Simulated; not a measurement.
**C$_{4}$H$_{6}$OS (SMILES CC1=CC(O)S1): density, localisation and related maps**

Input file:

```
crystal:
  periodic: [false, false, false]
  atoms:
    - {symbol: C, position_ang: [-0.949006, -0.017637, 1.796034]}
    - {symbol: C, position_ang: [-0.392389, -0.028408, 0.429512]}
    - {symbol: C, position_ang: [0.804643, -0.320343, -0.090192]}
    - {symbol: C, position_ang: [0.488210, -0.222500, -1.551179]}
    - {symbol: O, position_ang: [1.216687, 0.621730, -2.354960]}
    - {symbol: S, position_ang: [-1.268797, 0.306830, -1.075980]}
    - {symbol: H, position_ang: [-1.769124, -0.736282, 1.880686]}
    - {symbol: H, position_ang: [-0.181266, -0.274693, 2.527757]}
    - {symbol: H, position_ang: [-1.355452, 0.966762, 2.043151]}
    - {symbol: H, position_ang: [1.732863, -0.623030, 0.380422]}
    - {symbol: H, position_ang: [0.414655, -1.182263, -2.065133]}
    - {symbol: H, position_ang: [1.336077, 1.454633, -1.886218]}
basis:
  gaussian: {orbitals: def2-TZVPP}
hamiltonian: {xc: pbe0, dispersion: d4}
output: {orbitals: {seedname: orbitals}}
```

Command:

```sh
dft run in.yaml --threads 4 --pin off --events-out ev --progress --plain --max-ram 10444MiB
```

Geometry: PBE0-D4/def2-TZVP.

These are results of an electronic-structure code, RKS PBE0-D4/def2-TZVPP, not measurements.

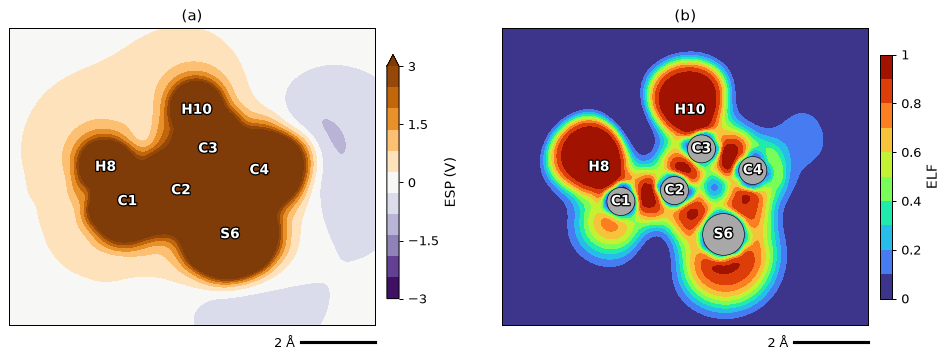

Figure 1. (a) molecular electrostatic potential; (b) ELF on the plane of atoms C2, C3 and C4. Grey discs cover the atomic cores in the ELF map.

> Describe what can be read from this map.

- Atoms in the plane: C, S and H.
- C–C (1.34 Å): the ELF peaks at about 0.95 between the atoms: a multiple bond.
- C–S (1.77 Å): the ELF peaks at about 0.90 between the atoms; localised, covalent bonding.
- C–C (1.48 Å): the ELF peaks at about 0.95 between the atoms; a covalent bond.
- C–S (1.90 Å): the ELF peaks at about 0.90 between the atoms, as expected for a shared electron pair.
- C–H (1.08 Å): the ELF climbs to about 1 towards the hydrogen, as it does in any bond to H; a covalent bond by its length.
- The ELF also peaks beside S6, away from the bonds: lone-pair regions.
- In this plane, outside the dense part of the molecule, the potential is most negative (−0.9 V) near O5, which lies off the plane.

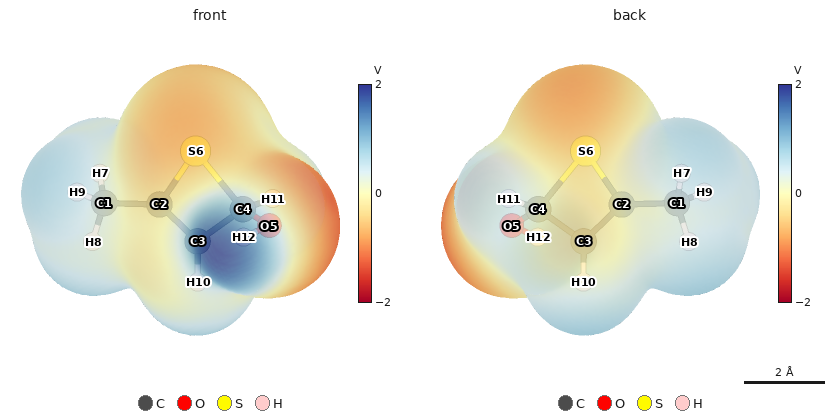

Figure 2. The electrostatic potential painted on the density surface at 0.001 e/bohr³, seen from the front and from behind; red is negative and blue positive.

> Where is the surface potential most negative and most positive?

The most negative region (about −1.2 V, or −28 kcal/mol for a unit charge) lies over O5, the most positive (about +1.8 V, or +42 kcal/mol for a unit charge) over H12. O5 is a likely acceptor of a hydrogen bond.

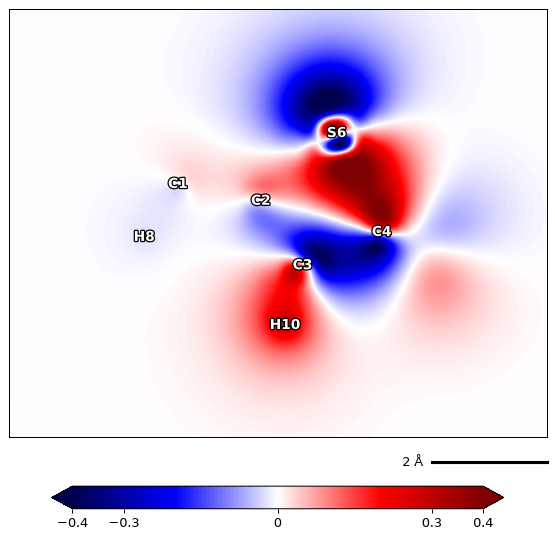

Figure 3. The HOMO−1 on the plane of atoms C3, C2 and S6 (values in Å⁻³ᐟ²; the overall sign is arbitrary).

> What is the character of this orbital?

Its weight (Hirshfeld) is mainly on S6 (about 35 %), O5 (about 30 %), C4 (about 15 %) and C3 (about 10 %). Its energy is −7.97 eV.

Timing: the PBE0-D4/def2-TZVPP single point behind this (12 atoms in its input) took 4 s of wall time on 4 threads of Intel Xeon Platinum 8259CL. The host was shared with other jobs. The program was a development build.
